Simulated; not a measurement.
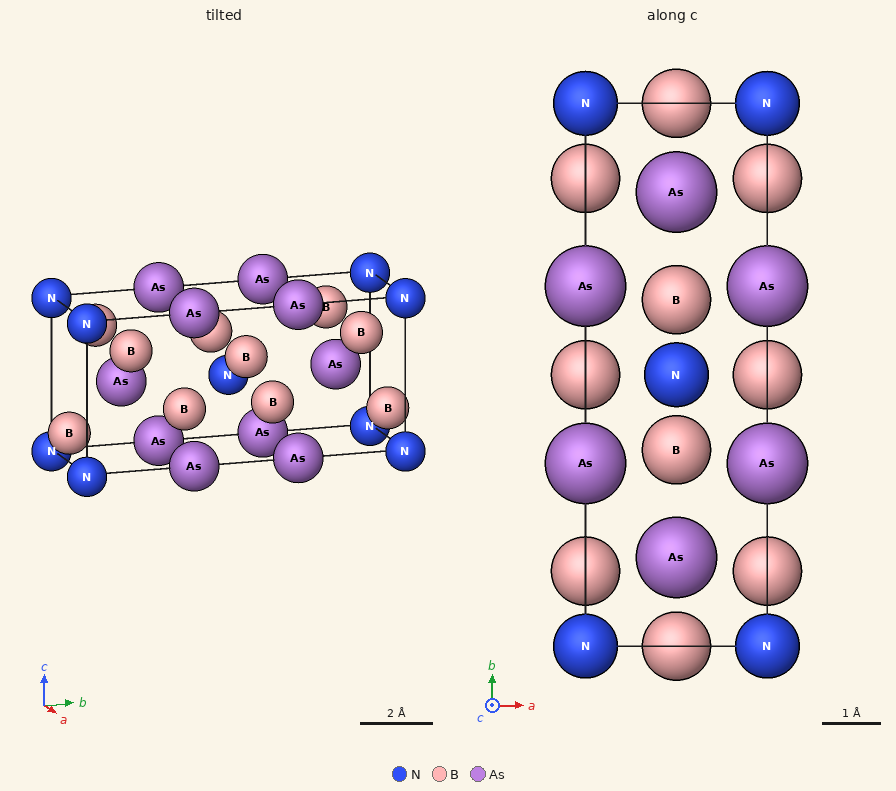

Spheres-only drawing of the structure, looking slightly off an axis and along the c axis. The wireframe shows the conventional unit cell.

B₃As₂N, space group Imm2 (No. 44), a = 3.141 Å, b = 9.373 Å, c = 4.409 Å, α = 90.00°, β = 90.00°, γ = 90.00°. The structure comes from a structure type filled with these elements by a generator (whether the compound takes this form wasn't checked). Earlier steps of the study, as a rule a relaxation of our own, may have changed the cell and positions, so they can lie some per cent off the listed ones. It went into a calculation with the program.

This one geometry was computed with an electronic-structure code (DFT, plane waves, PAW) at five levels of theory: PBE with spin-orbit coupling, PBE0, r2SCAN, PBE and HSE06. It was relaxed beforehand with r2SCAN.

Question: Which level gives the highest pressure at this volume, and what does that say about its equilibrium volume?

Answer: Highest: PBE with spin-orbit coupling (2.2 GPa) and PBE (2.2 GPa), which points to the largest equilibrium volume. Lowest, with the smallest volume: PBE0 (-2.1 GPa) and HSE06 (-2.1 GPa). Levels within 0.5 GPa of each other can't be told apart.

Question: How does the band gap change with the level of theory?

Answer: PBE with spin-orbit coupling: a gap of 0.19 eV, indirect; PBE: a gap of 0.19 eV, indirect; r2SCAN: a gap of 0.35 eV, indirect; HSE06: a gap of 0.90 eV, indirect; PBE0: a gap of 1.59 eV, indirect.

Question: Collect the results in a table.

Answer:
| level | cutoff (eV) | k-mesh of the run's cell | gap (eV) | pressure (GPa) |
| --- | --- | --- | --- | --- |
| PBE with spin-orbit coupling | 420 | 10×10×10 | 0.19 | 2.2 |
| PBE0 | 420 | 6×6×6 | 1.59 | -2.1 |
| r2SCAN | 500 | 10×10×10 | 0.35 | 0.0 |
| PBE | 420 | 10×10×10 | 0.19 | 2.2 |
| HSE06 | 420 | 6×6×6 | 0.90 | -2.1 |

Gaps are taken on the k-mesh, the band path or extra points of each run.

Cost: 5 timed runs behind this (inputs of 6 atoms) took 16 s to 8.5 min of wall time each (median 86 s), on 4 threads of Intel Xeon at 2.5 GHz (Skylake/Cascade Lake). Among them: PBE band structure, 16 s; r2SCAN single point, 30 s; HSE06 single point, 6.6 min; PBE0 single point, 8.5 min. Launch command: `dft run input.yaml --threads 4 --pin off --max-ram 6451MiB --backend cpu --events-out ev --progress --plain --runs-dir out`. Each time covers all that its run computed. The hosts were shared with other jobs. The program was a development build.
